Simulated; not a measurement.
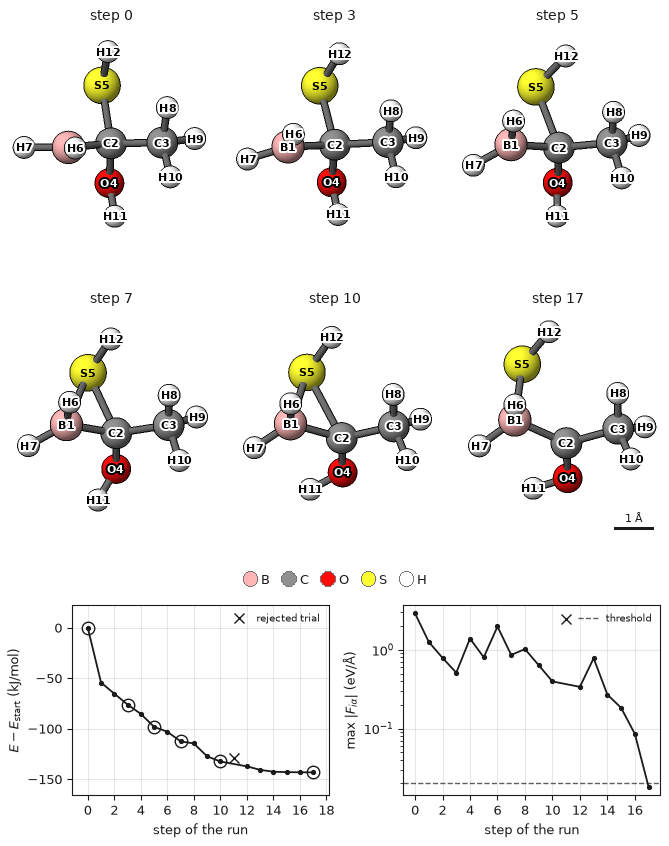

Frames of a relaxation of C₂H₇BOS, marked on the history of the run. The picture is a ball-and-stick view, seen face on.

The run was meant to prepare an end point of a later path (hydrogen shift) calculation, from a guessed geometry; whether the relaxed structure still is that end point isn't judged here.

The calculation used RKS BHLYP/6-31G*. Set-up: no spin polarisation; force threshold 0.02 eV/Å; at most 50 steps.

Describe the path.

Answer. Over 16 accepted moves (17 points after the start) the energy falls by 143.1 kJ/mol. The largest force component goes from 2.9 to 0.018 eV/Å. The line search rejected the trial step at point 11 of the run, counted from 0. The largest move after the best rigid fit is that of H11, 0.92 Å. By element the largest moves are H 0.92 Å, S 0.83 Å, C 0.58 Å, O 0.55 Å, B 0.38 Å. Some distances before and after: B1–S5 2.754 → 1.968 Å, C2–S5 1.828 → 2.507 Å, O4–S5 2.578 → 3.226 Å, C3–S5 2.751 → 3.288 Å. New bonds form: B1–S5 (2.75 → 1.97 Å). Bonds break: C2–S5 (1.83 → 2.51 Å). Bond angles that change, for instance: B1–C2–C3 109.6° → 126.6°, C2–B1–H7 120.3° → 111.0°, C2–B1–H6 124.8° → 115.5°. From step 0 to 3: H6 moves most (0.38 Å), energy −75.9 kJ/mol. From step 3 to 5: H6 moves most (0.39 Å), energy −22.1 kJ/mol. From step 5 to 7: H11 moves most (0.36 Å), energy −14.3 kJ/mol. From step 7 to 10: H11 moves most (0.41 Å), energy −20.0 kJ/mol. From step 10 to 17: S5 moves most (0.31 Å), energy −10.7 kJ/mol.

Run time: the BHLYP/6-31G* relaxation behind this (12 atoms in its input) took 48 s on 2 threads of Intel Xeon Platinum 8488C (Sapphire Rapids), with a peak memory of 0.22 GiB. The command was `dft run input.yaml --threads 2 --pin off --max-ram 3072MiB --backend cpu --events-out ev --progress --plain --runs-dir out`. The host was shared, and the program was a development build.
